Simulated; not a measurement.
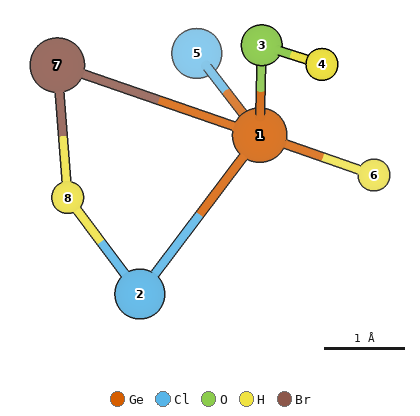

**Figure 1.** The starting structure (ball-and-stick view, seen at a tilt; atoms are numbered from 1 in the order of the input). Sticks mark near contacts. Bond lengths as drawn: Br–Ge 2.70 Å, Br–H 1.70 Å, Cl–Ge 2.22 to 2.57 Å, Cl–H 1.52 Å, Ge–H 1.55 Å, Ge–O 1.77 Å and H–O 1.01 Å.

## GeH3BrCl2O: geometry relaxation (part 1 of 2)

System: GeH3BrCl2O.
Method: RKS LDA/def2-SVP.

The input holds or restrains some coordinates. It belongs to a series of runs on one base structure; here: pulled along the bonds that form and break, towards end B. Figures and captions count atoms from 1; the log counts them from 0 in places.

### What the program printed
```
The last accepted step is kept in [file] (removed where the run ends without a failure and the disk answers)
Engine: dft, aarch64-unknown-linux-gnu
Functional definition: SPW92
  exchange = slater_x
  correlation = pw_c
1403 factors; their error is unknown
mean field evaluation 1: about -153395.9689 eV, gradient 6.1e1 eV
mean field evaluation 2: about -153293.7626 eV, gradient 1.9e2 eV
mean field evaluation 4: about -153401.6787 eV, gradient 1.9e1 eV
mean field evaluation 8: about -153402.4709 eV, gradient 2.0e-1 eV
mean field evaluation 16: about -153402.3550 eV, gradient 8.8e-4 eV
mean field -153402.35504134 eV, -5637.4325679183 hartree, gradient 6.8e-5 eV, S^2 0.000000; 1 other end points of the search recorded, 0 dependent functions left out
the calculation of the forces begins
reference -153402.35507257 eV, -5637.4325690660 hartree; 56, 56 occupied and 73, 73 virtual orbitals, 1403 factors
relax step   1: F+E_penalty+E_count = -153402.35504134 eV  Δ(F+E_penalty+E_count) = +0.000e0 eV  max|allowed force component| = 2.431e0 eV/Å  E_restraint = 29.20994996 eV  max|allowed force component, restraints' pulls added| = 2.466e1 eV/Å  Δτ_max = 0.0000 Å  (45 SCF iters, accepted)
  distance Ge 0 - Br 6 = 2.7001 Å
  distance H 7 - Cl 1 = 1.5191 Å
  distance Ge 0 - Cl 1 = 2.5700 Å
  distance H 7 - Br 6 = 1.6952 Å
these checks for a lower state are left out or cut short: starts, cluster_reference, orbital_swaps, neighbouring_geometries, increment
1403 factors; their error is unknown
mean field evaluation 32: about -153402.0819 eV, gradient 2.3e-5 eV
mean field -153402.08185495 eV, -5637.4225285036 hartree, gradient 2.3e-5 eV, S^2 0.000000; 0 other end points of the search recorded, 0 dependent functions left out
[... from here on the field's lines of each further geometry are left out, up to the last ...]
relax step   2: F+E_penalty+E_count = -153402.08185495 eV  Δ(F+E_penalty+E_count) = +2.732e-1 eV  max|allowed force component| = 2.907e0 eV/Å  E_restraint = 12.77384215 eV  max|allowed force component, restraints' pulls added| = 1.634e1 eV/Å  Δτ_max = 0.1948 Å  (36 SCF iters, accepted)
relax step   3: F+E_penalty+E_count = -153401.97725556 eV  Δ(F+E_penalty+E_count) = +1.046e-1 eV  max|allowed force component| = 3.420e0 eV/Å  E_restraint = 3.62102854 eV  max|allowed force component, restraints' pulls added| = 8.196e0 eV/Å  Δτ_max = 0.1948 Å  (35 SCF iters, accepted)
relax step   4: F+E_penalty+E_count = -153402.59762001 eV  Δ(F+E_penalty+E_count) = -6.204e-1 eV  max|allowed force component| = 1.692e0 eV/Å  E_restraint = 0.29589416 eV  max|allowed force component, restraints' pulls added| = 2.137e0 eV/Å  Δτ_max = 0.1959 Å  (31 SCF iters, accepted)
relax step   5: F+E_penalty+E_count = -153403.21616726 eV  Δ(F+E_penalty+E_count) = -6.185e-1 eV  max|allowed force component| = 1.016e0 eV/Å  E_restraint = 0.01570104 eV  max|allowed force component, restraints' pulls added| = 8.194e-1 eV/Å  Δτ_max = 0.1948 Å  (32 SCF iters, accepted)
relax step   6: F+E_penalty+E_count = -153403.57673745 eV  Δ(F+E_penalty+E_count) = -3.606e-1 eV  max|allowed force component| = 7.019e-1 eV/Å  E_restraint = 0.02263036 eV  max|allowed force component, restraints' pulls added| = 5.610e-1 eV/Å  Δτ_max = 0.1912 Å  (29 SCF iters, accepted)
relax step   7: F+E_penalty+E_count = -153403.88304766 eV  Δ(F+E_penalty+E_count) = -3.063e-1 eV  max|allowed force component| = 7.646e-1 eV/Å  E_restraint = 0.02154928 eV  max|allowed force component, restraints' pulls added| = 5.003e-1 eV/Å  Δτ_max = 0.1998 Å  (31 SCF iters, accepted)
relax step   8: F+E_penalty+E_count = -153404.14303599 eV  Δ(F+E_penalty+E_count) = -2.600e-1 eV  max|allowed force component| = 8.383e-1 eV/Å  E_restraint = 0.02284055 eV  max|allowed force component, restraints' pulls added| = 3.604e-1 eV/Å  Δτ_max = 0.1996 Å  (29 SCF iters, accepted)
relax step   9: F+E_penalty+E_count = -153404.32292051 eV  Δ(F+E_penalty+E_count) = -1.799e-1 eV  max|allowed force component| = 8.362e-1 eV/Å  E_restraint = 0.02146308 eV  max|allowed force component, restraints' pulls added| = 3.945e-1 eV/Å  Δτ_max = 0.1978 Å  (29 SCF iters, accepted)
relax step  10: F+E_penalty+E_count = -153404.42683895 eV  Δ(F+E_penalty+E_count) = -1.039e-1 eV  max|allowed force component| = 8.020e-1 eV/Å  E_restraint = 0.02576074 eV  max|allowed force component, restraints' pulls added| = 1.478e-1 eV/Å  Δτ_max = 0.2000 Å  (29 SCF iters, accepted)
relax step  11: F+E_penalty+E_count = -153404.45694064 eV  Δ(F+E_penalty+E_count) = -3.010e-2 eV  max|allowed force component| = 9.234e-1 eV/Å  E_restraint = 0.02575284 eV  max|allowed force component, restraints' pulls added| = 5.043e-1 eV/Å  Δτ_max = 0.1942 Å  (28 SCF iters, accepted)
relax step  12: F+E_penalty+E_count = -153404.47967557 eV  Δ(F+E_penalty+E_count) = -2.273e-2 eV  max|allowed force component| = 9.816e-1 eV/Å  E_restraint = 0.02702672 eV  max|allowed force component, restraints' pulls added| = 7.638e-1 eV/Å  Δτ_max = 0.1935 Å  (29 SCF iters, accepted)
relax step  13: F+E_penalty+E_count = -153404.50357512 eV  Δ(F+E_penalty+E_count) = -2.390e-2 eV  max|allowed force component| = 1.039e0 eV/Å  E_restraint = 0.02253814 eV  max|allowed force component, restraints' pulls added| = 8.538e-1 eV/Å  Δτ_max = 0.1935 Å  (28 SCF iters, accepted)
relax step  14: F+E_penalty+E_count = -153404.54060166 eV  Δ(F+E_penalty+E_count) = -3.703e-2 eV  max|allowed force component| = 9.427e-1 eV/Å  E_restraint = 0.01740212 eV  max|allowed force component, restraints' pulls added| = 4.213e-1 eV/Å  Δτ_max = 0.1954 Å  (28 SCF iters, accepted)
relax step  15: F+E_penalty+E_count = -153404.57861509 eV  Δ(F+E_penalty+E_count) = -3.801e-2 eV  max|allowed force component| = 1.089e0 eV/Å  E_restraint = 0.02081304 eV  max|allowed force component, restraints' pulls added| = 1.089e0 eV/Å  Δτ_max = 0.1930 Å  (29 SCF iters, accepted)
relax step  16: F+E_penalty+E_count = -153404.62128769 eV  Δ(F+E_penalty+E_count) = -4.267e-2 eV  max|allowed force component| = 1.055e0 eV/Å  E_restraint = 0.01957248 eV  max|allowed force component, restraints' pulls added| = 1.055e0 eV/Å  Δτ_max = 0.1915 Å  (29 SCF iters, accepted)
relax step  17: F+E_penalty+E_count = -153404.68024556 eV  Δ(F+E_penalty+E_count) = -5.896e-2 eV  max|allowed force component| = 8.424e-1 eV/Å  E_restraint = 0.01772869 eV  max|allowed force component, restraints' pulls added| = 5.825e-1 eV/Å  Δτ_max = 0.1997 Å  (29 SCF iters, accepted)
relax step  18: F+E_penalty+E_count = -153404.74475361 eV  Δ(F+E_penalty+E_count) = -6.451e-2 eV  max|allowed force component| = 9.016e-1 eV/Å  E_restraint = 0.01448954 eV  max|allowed force component, restraints' pulls added| = 3.316e-1 eV/Å  Δτ_max = 0.1950 Å  (29 SCF iters, accepted)
relax step  19: F+E_penalty+E_count = -153404.77242296 eV  Δ(F+E_penalty+E_count) = -2.767e-2 eV  max|allowed force component| = 9.380e-1 eV/Å  E_restraint = 0.01125527 eV  max|allowed force component, restraints' pulls added| = 6.274e-1 eV/Å  Δτ_max = 0.1918 Å  (29 SCF iters, accepted)
relax step  20: F+E_penalty+E_count = -153404.79081985 eV  Δ(F+E_penalty+E_count) = -1.840e-2 eV  max|allowed force component| = 8.217e-1 eV/Å  E_restraint = 0.01654840 eV  max|allowed force component, restraints' pulls added| = 3.221e-1 eV/Å  Δτ_max = 0.0888 Å  (25 SCF iters, accepted)
the calculation of the forces begins
reference -153404.79466495 eV, -5637.5222224326 hartree; 56, 56 occupied and 73, 73 virtual orbitals, 1403 factors
relax step  21: F+E_penalty+E_count = -153404.79463384 eV  Δ(F+E_penalty+E_count) = -3.814e-3 eV  max|allowed force component| = 7.427e-1 eV/Å  E_restraint = 0.01800274 eV  max|allowed force component, restraints' pulls added| = 1.023e-1 eV/Å  Δτ_max = 0.1032 Å  (28 SCF iters, accepted)
```

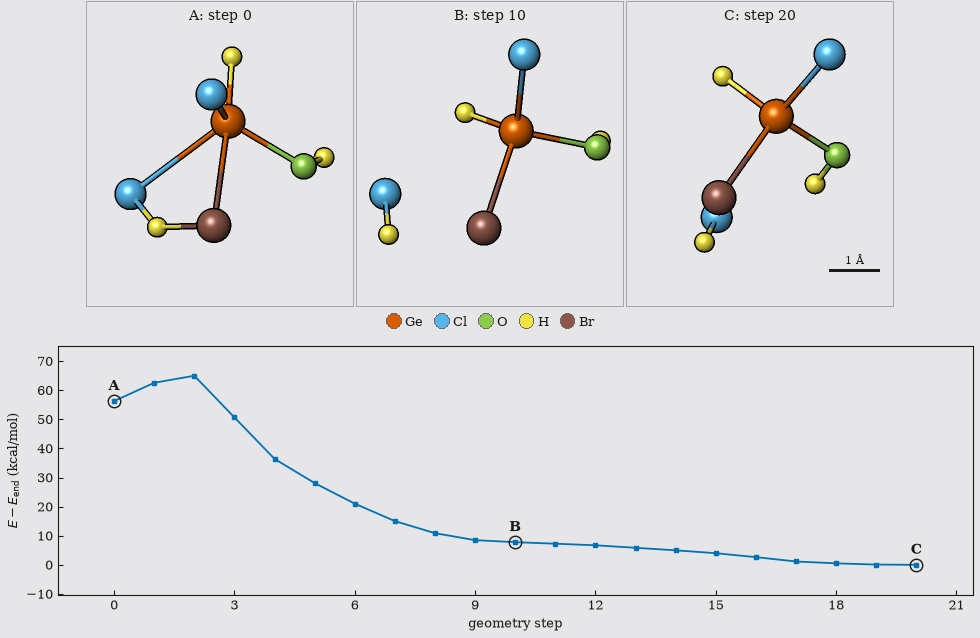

**Figure 2.** Frames of the restrained relaxation (ball-and-stick view, seen at a tilt) above the curves, on which the letters mark them (the first geometry is step 0 here and step 1 in the log).

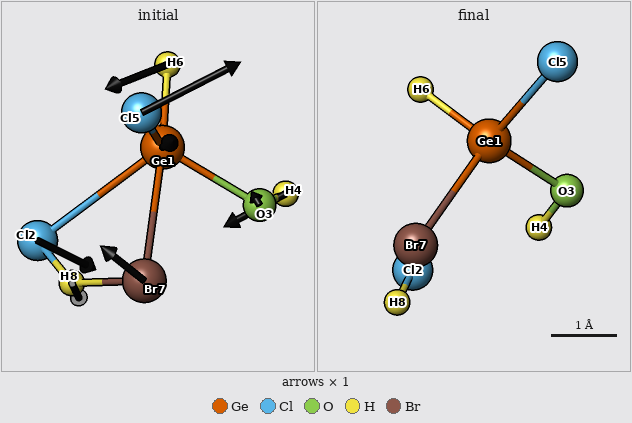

**Figure 3.** Before (left) and after (right) the restrained relaxation, at one scale (ball-and-stick view, seen at a tilt). The black arrows give the displacements, at true length. The atom that moves furthest after the best rigid fit is Cl5 (1.75 Å). Largest moves by element: Cl 1.75 Å, H 1.34 Å, Br 0.95 Å, Ge 0.76 Å, O 0.28 Å. Among the contacts that change: Br7–H8 1.695 → 2.741 Å, Ge1–Cl2 2.570 → 3.423 Å, Ge1–Br7 2.700 → 2.379 Å, Cl2–H8 1.519 → 1.344 Å. Bonds break: Br7–H8 (1.70 → 2.74 Å), Ge1–Cl2 (2.57 → 3.42 Å). Among the angles that change: H6–Ge1–Br7 173.5° → 106.8°, Cl5–Ge1–Br7 64.5° → 107.0°, O3–Ge1–Br7 75.6° → 109.7°. Over 20 geometry steps the energy falls by 56.3 kcal/mol. The largest force component goes from 2.4 to 0.74 eV/Å. (Atoms are counted from 1 in the order of the input.)

```
  distance Ge 0 - Br 6 = 2.3795 Å
  distance H 7 - Cl 1 = 1.3437 Å
  distance Ge 0 - Cl 1 = 3.4232 Å
  distance H 7 - Br 6 = 2.7413 Å
1403 factors; their error is unknown
mean field -153404.79463384 eV, -5637.5222212892 hartree, gradient 1.6e-5 eV, S^2 0.000000; 1 other end points of the search recorded, 0 dependent functions left out
the calculation of the forces begins
reference -153404.79466495 eV, -5637.5222224326 hartree; 56, 56 occupied and 73, 73 virtual orbitals, 1403 factors
Total energy: -153404.79466495 eV, -5637.5222224326 hartree
Atom 0 at    -0.102670     0.695996    -0.403821 Å, force     0.104328     0.565568     0.323219 eV/Å
Atom 1 at     0.963680    -0.847389     2.459641 Å, force     0.197268     0.742741     0.026875 eV/Å
Atom 2 at     1.252440    -0.377188    -0.597716 Å, force     0.078063     0.006944    -0.102277 eV/Å
Atom 3 at     1.498617    -0.752231     0.280707 Å, force    -0.043971    -0.038689     0.089795 eV/Å
Atom 4 at    -0.562379     1.383040    -2.356041 Å, force     0.012174    -0.000386    -0.007801 eV/Å
Atom 5 at    -1.346125     0.111958     0.283272 Å, force    -0.031373    -0.007402     0.000835 eV/Å
Atom 6 at     0.556917     2.597286     0.865796 Å, force    -0.107467    -0.701834    -0.204293 eV/Å
Atom 7 at     1.205721     0.474228     2.474062 Å, force    -0.209022    -0.566941    -0.126352 eV/Å
Dipole moment:    -0.084312    -0.159442     0.430207 e Å
```

### Trajectory as extended XYZ (Å, eV, eV/Å), 21 frames, from step=1 to step=21
```
8
Properties=species:S:1:pos:R:3:forces:R:3 step=1 energy=-153402.35504
Ge    0.0000    0.0000    0.0000    0.5214   2.4312   0.1453
Cl    0.0000    0.0000    2.5700   -0.6108  -1.2816  -0.6964
O     1.6691    0.0000   -0.5894    0.0087  -1.9520  -0.0253
H     1.9855   -0.9521   -0.7061   -0.3145   1.0753  -0.0465
Cl   -1.0456    1.8115   -0.7393   -2.2524  -2.0264  -1.6290
H    -0.7300   -1.2648   -0.5162   -0.1211  -0.0395   0.4530
Br    1.0122    2.3539    0.8514    2.3128   0.8478   2.3907
H     0.5750    1.3372    2.1355    0.4560   0.9453  -0.5917
8
Properties=species:S:1:pos:R:3:forces:R:3 step=2 energy=-153402.08185
Ge    0.0222    0.0891   -0.1329    0.1552   1.5285   0.6920
Cl   -0.0079   -0.0173    2.7431    0.0005   0.1314  -0.8135
O     1.6905   -0.0091   -0.5984    0.6015  -1.4123  -0.4117
H     1.9834   -0.9516   -0.7073   -0.0879   0.4022  -0.1677
Cl   -1.0794    1.8023   -0.7670   -2.9065  -1.2751  -2.0703
H    -0.7279   -1.2589   -0.5104    0.1641   0.5059   0.5314
Br    1.0577    2.4065    0.6914    1.9752   0.0117   2.6315
H     0.5275    1.2248    2.2874    0.0980   0.1076  -0.3917
8
Properties=species:S:1:pos:R:3:forces:R:3 step=3 energy=-153401.97726
Ge    0.0575    0.1955   -0.2429   -0.1233   0.2034   1.1037
Cl   -0.0139   -0.0356    2.8893   -0.0751  -0.0613  -0.4552
O     1.7137   -0.0224   -0.6113    1.2039  -0.8886  -0.6607
H     1.9833   -0.9564   -0.7115    0.0390  -0.2802  -0.2547
Cl   -1.1368    1.7916   -0.8079   -3.4199  -0.3494  -2.2532
H    -0.7188   -1.2380   -0.4987    0.4852   1.1690   0.5661
Br    1.1021    2.4238    0.5400    1.7152  -0.0791   2.2507
H     0.4791    1.1271    2.4488    0.1751   0.2862  -0.2966
8
Properties=species:S:1:pos:R:3:forces:R:3 step=4 energy=-153402.59762
Ge    0.1158    0.3137   -0.3051   -0.4929   0.2148   0.7212
Cl   -0.0333   -0.0857    3.0207   -0.0309   0.0100  -0.3571
O     1.7608   -0.0512   -0.6518    1.0296  -0.4731  -0.6229
H     1.9865   -0.9915   -0.7299   -0.0265  -0.5802  -0.2704
Cl   -1.2987    1.7725   -0.9165   -1.6915  -0.4452  -1.2401
H    -0.6815   -1.1527   -0.4647    0.5836   1.3398   0.5616
Br    1.1782    2.4065    0.4379    0.4980  -0.2511   1.3862
H     0.4383    1.0740    2.6153    0.1307   0.1850  -0.1785
8
Properties=species:S:1:pos:R:3:forces:R:3 step=5 energy=-153403.21617
Ge    0.1697    0.4012   -0.3144   -0.1090   0.3493   0.2817
Cl   -0.0601   -0.1409    3.0505    0.3757   1.0162  -0.5655
O     1.7916   -0.1006   -0.7368    0.4521  -0.0046  -0.4290
H     1.9618   -1.0604   -0.7744   -0.2618  -0.2190  -0.1874
Cl   -1.4216    1.6857   -1.0402   -0.2303  -0.4097  -0.5708
H    -0.6133   -0.9987   -0.3724    0.2558   0.6681   0.6045
Br    1.2188    2.4187    0.4804   -0.2090  -0.5696   0.7534
H     0.4191    1.0807    2.7132   -0.2735  -0.8306   0.1131
```

Run time: the LDA/def2-SVP relaxation behind this (8 atoms in its input) took 20 s on 4 threads of Arm Neoverse V2, with a peak memory of 0.21 GiB. Launch command: `dft run input.yaml --threads 4 --pin off --max-ram 5120MiB --backend cpu --events-out ev --progress --plain --runs-dir out`. The host was shared, so the time is rough. The program was a development build.
